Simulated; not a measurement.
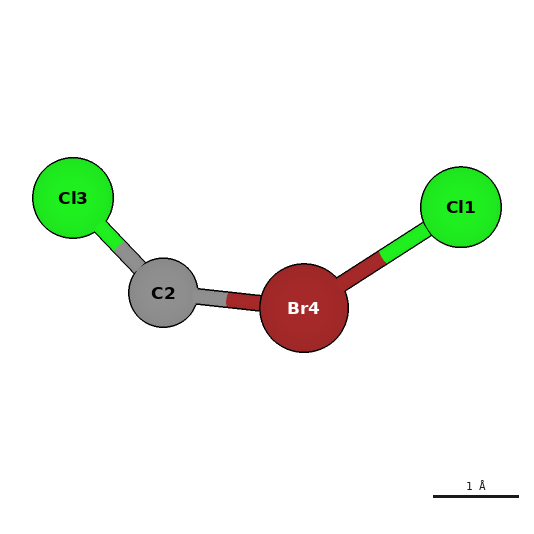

Atoms carry their numbers in the input. Charge +1, singlet. Computed geometry: PBE-D4/def2-SVP optimisation. No frequency run is at hand to confirm it as a minimum.

Which atoms are bonded, and how long are the bonds?

```csv
bond,length (Å)
Cl1–Br4,2.306
C2–Cl3,1.601
C2–Br4,1.783
```

The run behind this (4 atoms in its input) took 12 s on 2 threads of Arm Neoverse V2. The host was shared with other jobs. The program was a development build.
